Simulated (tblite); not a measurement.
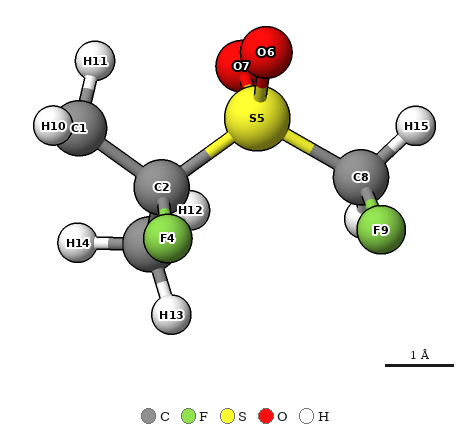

The input geometry (ball-and-stick view, seen at a tilt; atoms are numbered from 1 in the order of the input).

**Geometry relaxation, with input and output: C₄H₇F₂O₂S (part 1 of 3)**

The run: geometry relaxation of C₄H₇F₂O₂S, multiplicity 2. Method and program: GFN2-xTB geometry optimisation, gas phase (tblite 0.8.0).

It belongs to a series of runs on one base structure; here: H removed from sp3 C.

The program's output:
```
step      E/eV     max force
  0    -893.06762    7.167
  1    -893.87924    2.247
  2    -894.00616    1.234
  3    -894.09010    0.968
  4    -894.13666    0.659
  5    -894.18673    0.531
  6    -894.20989    0.452
  7    -894.23045    0.428
  8    -894.24414    0.354
  9    -894.25779    0.420
 10    -894.27630    0.562
 11    -894.30058    0.572
 12    -894.33412    0.546
 13    -894.38728    0.920
 14    -894.43676    0.910
 15    -894.48884    0.635
 16    -894.51533    0.885
 17    -894.56355    0.980
 18    -894.58964    0.534
 19    -894.61262    0.386
 20    -894.62874    0.278
 21    -894.64133    0.295
 22    -894.65518    0.279
 23    -894.66162    0.182
 24    -894.66551    0.173
 25    -894.66841    0.133
 26    -894.67079    0.149
 27    -894.67303    0.126
 28    -894.67533    0.117
 29    -894.67809    0.137
 30    -894.68180    0.158
 31    -894.68611    0.161
 32    -894.68990    0.150
 33    -894.69276    0.143
 34    -894.69537    0.135
 35    -894.69823    0.155
 36    -894.70113    0.141
 37    -894.70356    0.144
 38    -894.70554    0.105
 39    -894.70743    0.115
 40    -894.70932    0.097
 41    -894.71100    0.155
 42    -894.71254    0.165
 43    -894.71415    0.121
 44    -894.71557    0.089
 45    -894.71648    0.072
 46    -894.71706    0.075
 47    -894.71762    0.068
 48    -894.71822    0.057
 49    -894.71873    0.048
 50    -894.71906    0.038
 51    -894.71930    0.036
 52    -894.71958    0.041
 53    -894.71986    0.039
 54    -894.72009    0.034
 55    -894.72028    0.043
 56    -894.72055    0.055
 57    -894.72104    0.081
 58    -894.72188    0.117
 59    -894.72294    0.125
 60    -894.72380    0.089
 61    -894.72433    0.049
 62    -894.72469    0.060
 63    -894.72514    0.077
 64    -894.72578    0.072
 65    -894.72658    0.065
 66    -894.72745    0.079
 67    -894.72826    0.096
 68    -894.72922    0.123
 69    -894.73047    0.125
 70    -894.73169    0.081
 71    -894.73252    0.082
 72    -894.73299    0.110
 73    -894.73357    0.082
 74    -894.73433    0.042
 75    -894.73492    0.058
 76    -894.73539    0.050
 77    -894.73566    0.044
 78    -894.73599    0.042
 79    -894.73640    0.060
 80    -894.73695    0.071
 81    -894.73759    0.089
 82    -894.73848    0.069
 83    -894.73941    0.074
 84    -894.74087    0.128
 85    -894.74212    0.130
 86    -894.74397    0.098
 87    -894.74494    0.194
 88    -894.74593    0.069
 89    -894.74642    0.076
 90    -894.74702    0.065
 91    -894.74749    0.055
 92    -894.74796    0.055
 93    -894.74834    0.070
 94    -894.74880    0.049
 95    -894.74939    0.054
 96    -894.75008    0.068
 97    -894.75085    0.099
 98    -894.75150    0.058
 99    -894.75198    0.040
100    -894.75229    0.036
101    -894.75258    0.049
102    -894.75286    0.039
103    -894.75315    0.038
104    -894.75338    0.041
105    -894.75358    0.038
106    -894.75380    0.038
107    -894.75407    0.037
108    -894.75440    0.049
109    -894.75478    0.069
110    -894.75521    0.054
111    -894.75566    0.068
112    -894.75604    0.050
113    -894.75631    0.056
114    -894.75648    0.033
115    -894.75661    0.031
116    -894.75677    0.036
117    -894.75699    0.047
118    -894.75732    0.060
119    -894.75787    0.065
120    -894.75880    0.094
121    -894.76017    0.121
122    -894.76222    0.144
123    -894.76447    0.150
124    -894.76817    0.135
125    -894.77015    0.147
126    -894.77158    0.079
127    -894.77230    0.070
128    -894.77289    0.099
129    -894.77349    0.101
130    -894.77413    0.122
131    -894.77441    0.092
132    -894.77475    0.055
133    -894.77505    0.046
134    -894.77541    0.057
135    -894.77571    0.053
136    -894.77601    0.041
137    -894.77627    0.040
138    -894.77656    0.029
139    -894.77669    0.028
140    -894.77686    0.025
141    -894.77699    0.036
142    -894.77719    0.045
143    -894.77746    0.055
144    -894.77792    0.065
145    -894.77867    0.072
146    -894.77994    0.116
147    -894.78117    0.118
148    -894.78237    0.079
149    -894.78296    0.058
150    -894.78327    0.052
151    -894.78339    0.052
152    -894.78364    0.045
153    -894.78388    0.056
154    -894.78421    0.046
155    -894.78466    0.073
156    -894.78546    0.098
157    -894.78631    0.133
158    -894.78850    0.119
159    -894.79088    0.196
160    -894.79678    0.236
161    -894.80072    0.300
162    -894.78810    0.738
163    -894.78860    0.685
164    -894.80096    0.352
165    -894.80969    0.141
166    -894.81234    0.340
167    -894.81376    0.271
168    -894.81365    0.190
169    -894.81838    0.144
170    -894.81890    0.189
171    -894.82006    0.099
172    -894.82093    0.096
173    -894.82180    0.076
174    -894.82256    0.093
175    -894.82350    0.105
176    -894.82510    0.116
177    -894.82621    0.158
178    -894.82697    0.149
179    -894.82838    0.107
180    -894.82954    0.100
181    -894.83045    0.102
182    -894.83140    0.084
183    -894.83222    0.115
184    -894.83293    0.212
185    -894.83408    0.117
186    -894.83463    0.079
187    -894.83526    0.068
188    -894.83597    0.066
189    -894.83669    0.077
190    -894.83692    0.141
191    -894.83757    0.154
192    -894.83850    0.103
193    -894.83909    0.054
194    -894.84036    0.073
195    -894.84099    0.042
196    -894.84146    0.055
197    -894.84181    0.063
198    -894.84211    0.048
199    -894.84241    0.036
200    -894.84285    0.024
201    -894.84296    0.023
202    -894.84303    0.016
203    -894.84306    0.013
204    -894.84308    0.014
205    -894.84315    0.026
206    -894.80992    0.557
207    -894.84320    0.033
208    -894.84325    0.034
209    -894.84271    0.214
210    -894.84370    0.040
211    -894.84412    0.049
212    -894.80814    0.575
213    -894.84438    0.041
214    -894.84458    0.038
215    -894.84509    0.062
216    -894.84533    0.034
217    -894.84544    0.038
218    -894.84575    0.040
219    -894.84594    0.030
220    -894.84617    0.039
221    -894.84641    0.049
222    -894.84684    0.064
223    -894.84753    0.070
224    -894.84824    0.064
225    -894.84892    0.099
226    -894.84979    0.119
227    -894.85156    0.185
228    -894.85395    0.246
229    -894.85636    0.336
230    -894.85954    0.326
231    -894.86292    0.333
232    -894.86695    0.081
233    -894.86840    0.269
234    -894.87028    0.099
235    -894.87148    0.113
236    -894.87288    0.118
237    -894.87424    0.112
238    -894.87499    0.069
239    -894.87564    0.104
240    -894.87609    0.072
241    -894.87653    0.051
242    -894.87678    0.045
243    -894.87691    0.028
244    -894.87704    0.025
245    -894.87713    0.025
246    -894.87720    0.022
247    -894.87728    0.024
248    -894.87737    0.023
249    -894.87747    0.033
250    -894.87757    0.034
251    -894.87769    0.030
252    -894.87779    0.047
253    -894.87795    0.046
254    -894.87815    0.058
255    -894.87839    0.045
256    -894.87868    0.042
257    -894.87902    0.041
258    -894.87942    0.045
259    -894.87980    0.036
260    -894.88016    0.039
261    -894.88043    0.048
262    -894.88065    0.031
263    -894.88081    0.023
264    -894.88091    0.016
265    -894.88095    0.016
266    -894.88100    0.014
267    -894.88103    0.011
268    -894.88106    0.012
269    -894.88108    0.011
270    -894.88111    0.010
```

Trajectory as extended XYZ (Å, eV, eV/Å), 30 of the 271 frames kept, from step=0 to step=270:
```
16
Properties=species:S:1:pos:R:3:forces:R:3 step=0 energy=-893.06762
C    -1.8711    1.0663    0.0866    1.8910   1.7480  -0.0160
C    -0.7433    0.2461    0.6476   -3.4620  -0.1330   0.7160
C    -1.1266   -1.2169    0.4841   -0.3560  -0.7150  -0.2640
F    -0.5698    0.6059    1.9521    0.5790  -0.2840   0.2020
S     0.6971    0.5242   -0.3157    0.5490   4.6030  -5.4660
O     1.0404    1.9920   -0.3219   -0.6740  -3.3760   0.5570
O     0.3678    0.0664   -1.7342    0.9190   0.3670   3.7240
C     2.1295   -0.3648    0.2160    2.1930  -0.8210   0.9020
F     2.5061   -0.0552    1.5219   -0.6840  -0.4200  -1.1300
H    -2.1168    1.9375    0.7415   -0.1870  -0.9590  -0.6370
H    -1.6164    1.3579   -0.9457   -0.8180  -0.3860   0.4310
H    -0.6063   -1.5798   -0.4259   -0.2670  -0.0680   0.7010
H    -0.8674   -1.7665    1.4064   -0.1000   0.0460  -0.6320
H    -2.2276   -1.3099    0.2712    1.0330   0.0180   0.4330
H     2.9774   -0.0376   -0.4221   -0.4520   0.0160   0.1440
H     2.0195   -1.4568    0.0941   -0.1640   0.3640   0.3360
16
Properties=species:S:1:pos:R:3:forces:R:3 step=9 energy=-894.25779
C    -1.7527    1.2394    0.1029   -0.0130  -0.1960   0.0800
C    -0.8768    0.2614    0.6667   -0.3280  -0.1870   0.1830
C    -1.1564   -1.2332    0.4769    0.0840   0.1170  -0.0420
F    -0.5437    0.5060    1.9720   -0.0490   0.0360  -0.1470
S     0.7365    0.6072   -0.3829   -0.0110  -0.0130  -0.2410
O     1.0676    1.9946   -0.3212    0.0850   0.1050   0.0730
O     0.4513    0.0585   -1.6842    0.0250  -0.0210   0.0140
C     2.2133   -0.3796    0.2037    0.0360  -0.0360   0.0580
F     2.4564   -0.0798    1.4919    0.0990   0.0430   0.1200
H    -2.1690    2.0200    0.7127    0.1970   0.0600  -0.0820
H    -1.7914    1.3012   -0.9699   -0.2180  -0.0870   0.1310
H    -0.6060   -1.6047   -0.3837   -0.0900   0.0380  -0.0770
H    -0.8469   -1.7888    1.3651   -0.0030   0.1860  -0.0810
H    -2.2216   -1.4019    0.3149    0.1260   0.0400   0.0230
H     3.0365   -0.0487   -0.4302    0.0540  -0.0610   0.0710
H     1.9952   -1.4426    0.1214    0.0050  -0.0250  -0.0830
16
Properties=species:S:1:pos:R:3:forces:R:3 step=19 energy=-894.61262
C    -1.8815    1.2349    0.1622    0.1760   0.0560   0.1270
C    -1.1917    0.2462    0.7514   -0.0710   0.1340  -0.0990
C    -1.1997   -1.2150    0.4402    0.0050  -0.1060   0.0410
F    -0.6038    0.4935    1.9476   -0.0160   0.1290  -0.0170
S     0.8426    0.6424   -0.4052   -0.0310   0.1300  -0.1690
O     1.2000    2.0355   -0.3625    0.1280   0.0710   0.0910
O     0.6192    0.0947   -1.7310   -0.0340  -0.1260   0.0460
C     2.3286   -0.3960    0.2172   -0.0270  -0.0730   0.1310
F     2.4953   -0.1150    1.5189    0.0570   0.0830   0.1410
H    -1.8690    2.2348    0.5841   -0.0410  -0.3120  -0.2230
H    -2.3434    1.0597   -0.7925   -0.0740   0.0800   0.1220
H    -0.6689   -1.4863   -0.4785   -0.1340   0.2990   0.1440
H    -0.7257   -1.7137    1.2887   -0.1540  -0.1600  -0.1710
H    -2.2334   -1.5443    0.3385    0.0820  -0.1330   0.0520
H     3.2224   -0.1352   -0.3404    0.0270   0.0280  -0.0970
H     2.0014   -1.4272    0.1173    0.1060  -0.0990  -0.1200
16
Properties=species:S:1:pos:R:3:forces:R:3 step=28 energy=-894.67533
C    -1.9005    1.2201    0.1585   -0.1020   0.0500   0.0290
C    -1.2688    0.2355    0.7948    0.0470   0.0490  -0.0220
C    -1.2370   -1.2179    0.4557   -0.0520   0.0460   0.0040
F    -0.6017    0.5324    1.9382   -0.0560  -0.0410  -0.0310
S     0.8817    0.6672   -0.4097   -0.0110   0.0780  -0.0450
O     1.2943    2.0481   -0.3848    0.0890   0.0090   0.0050
O     0.6507    0.0892   -1.7235   -0.0190  -0.0590   0.0010
C     2.3550   -0.4011    0.2321    0.0820  -0.0340   0.0400
F     2.5261   -0.1230    1.5348    0.0210   0.0030   0.0460
H    -1.8399    2.2363    0.5091   -0.0110  -0.0630   0.0280
H    -2.4709    1.0391   -0.7330    0.0560  -0.0750   0.0140
H    -0.7222   -1.3652   -0.4934   -0.0470  -0.0240   0.0180
H    -0.7306   -1.7704    1.2436    0.0340   0.0190  -0.0170
H    -2.2443   -1.6120    0.3559   -0.0770   0.0090  -0.0100
H     3.2440   -0.1296   -0.3309    0.0440   0.0650  -0.0490
H     2.0565   -1.4398    0.1087    0.0000  -0.0310  -0.0110
16
Properties=species:S:1:pos:R:3:forces:R:3 step=37 energy=-894.70356
C    -1.9562    1.2086    0.1730   -0.0510   0.0230   0.0380
C    -1.3266    0.2342    0.8161    0.0040  -0.0130  -0.0010
C    -1.3097   -1.2093    0.4488    0.0460  -0.0200   0.0170
F    -0.6322    0.5154    1.9462   -0.0710  -0.0040  -0.0210
S     0.9637    0.7044   -0.4124   -0.1080   0.0930   0.0180
O     1.4828    2.0520   -0.4642   -0.0180  -0.0450  -0.0500
O     0.6652    0.0687   -1.6873    0.0430  -0.0040   0.0190
C     2.4206   -0.3955    0.2452    0.0690  -0.0160   0.0080
F     2.6015   -0.1485    1.5527    0.0060   0.0240   0.0160
H    -1.9230    2.2292    0.5092   -0.0080  -0.0280  -0.0140
H    -2.5188    0.9709   -0.7099    0.0030   0.0880  -0.0200
H    -0.8398   -1.3368   -0.5251   -0.0440  -0.0040  -0.0300
H    -0.7476   -1.7647    1.1927    0.0080  -0.0760   0.0530
H    -2.3198   -1.6109    0.3965    0.0160   0.0310   0.0100
H     3.2874   -0.0711   -0.3255    0.1160  -0.0360  -0.0040
H     2.1450   -1.4378    0.1001   -0.0120  -0.0130  -0.0400
16
Properties=species:S:1:pos:R:3:forces:R:3 step=47 energy=-894.71762
C    -2.0019    1.2033    0.1831   -0.0020   0.0130  -0.0360
C    -1.3749    0.2255    0.8217   -0.0040   0.0150  -0.0280
C    -1.3462   -1.2165    0.4498   -0.0330  -0.0210   0.0000
F    -0.7013    0.5097    1.9623    0.0090  -0.0150   0.0300
S     1.0231    0.7315   -0.4156   -0.0590   0.0220   0.0250
O     1.5583    2.0679   -0.5452   -0.0060  -0.0310  -0.0170
O     0.6808    0.0458   -1.6526    0.0150  -0.0120  -0.0140
C     2.4926   -0.3839    0.2430    0.0340  -0.0120   0.0110
F     2.6536   -0.1584    1.5580    0.0090   0.0110  -0.0100
H    -1.9767    2.2179    0.5343    0.0100   0.0150   0.0310
H    -2.5526    0.9962   -0.7152    0.0290   0.0040   0.0100
H    -0.9212   -1.3397   -0.5446   -0.0040   0.0240  -0.0180
H    -0.7592   -1.7843    1.1667    0.0010   0.0320   0.0300
H    -2.3597   -1.6113    0.4369   -0.0090  -0.0550  -0.0100
H     3.3847   -0.0772   -0.3027   -0.0030  -0.0050   0.0080
H     2.1929   -1.4177    0.0762    0.0140   0.0150  -0.0110
16
Properties=species:S:1:pos:R:3:forces:R:3 step=56 energy=-894.72055
C    -2.0002    1.2107    0.1826   -0.0020   0.0030  -0.0180
C    -1.3937    0.2211    0.8224   -0.0020   0.0160  -0.0120
C    -1.3601   -1.2198    0.4498   -0.0200  -0.0060  -0.0080
F    -0.7258    0.4965    1.9691   -0.0140  -0.0070   0.0530
S     1.0253    0.7276   -0.4170   -0.0310  -0.0180   0.0260
O     1.5532    2.0641   -0.5664    0.0060   0.0040  -0.0080
O     0.6810    0.0266   -1.6449    0.0000  -0.0170  -0.0110
C     2.5082   -0.3784    0.2425    0.0220  -0.0090   0.0020
F     2.6695   -0.1548    1.5577   -0.0010   0.0100  -0.0130
H    -1.9752    2.2173    0.5576    0.0120   0.0160  -0.0190
H    -2.5324    1.0201   -0.7302    0.0060   0.0140   0.0270
H    -0.9400   -1.3322   -0.5476    0.0330  -0.0230  -0.0070
H    -0.7639   -1.7716    1.1722    0.0120  -0.0140  -0.0310
H    -2.3655   -1.6360    0.4383   -0.0150   0.0080   0.0140
H     3.4005   -0.0698   -0.3020   -0.0170   0.0100   0.0010
H     2.2114   -1.4124    0.0722    0.0130   0.0120   0.0010
16
Properties=species:S:1:pos:R:3:forces:R:3 step=65 energy=-894.72658
C    -1.9579    1.2399    0.1834    0.0020  -0.0640   0.0050
C    -1.4301    0.2116    0.8347    0.0220   0.0040   0.0250
C    -1.3860   -1.2236    0.4422   -0.0080  -0.0150  -0.0230
F    -0.8592    0.4447    2.0407    0.0390   0.0090   0.0500
S     1.0050    0.6784   -0.4126   -0.0050   0.0460  -0.0290
O     1.5018    2.0213   -0.6163   -0.0390  -0.0150   0.0250
O     0.6583   -0.0652   -1.6159    0.0000  -0.0110   0.0310
C     2.5388   -0.3538    0.2371    0.0570  -0.0310  -0.0040
F     2.7152   -0.1188    1.5487   -0.0260   0.0170  -0.0060
H    -1.9302    2.2292    0.6005    0.0010   0.0430  -0.0010
H    -2.4326    1.1055   -0.7680    0.0110  -0.0250  -0.0470
H    -0.9748   -1.3304   -0.5591    0.0010   0.0330  -0.0290
H    -0.7696   -1.7752    1.1494   -0.0380   0.0050  -0.0180
H    -2.3857   -1.6529    0.4417   -0.0280   0.0000   0.0250
H     3.4020    0.0010   -0.3244    0.0170   0.0040  -0.0070
H     2.2973   -1.4029    0.0741   -0.0060  -0.0010   0.0030
```

The GFN2-xTB geometry optimisation behind this (16 atoms in its input) took 2 s of wall time on one thread of Arm Neoverse V1, with a peak memory of 0.18 GiB. The host was shared with other jobs.
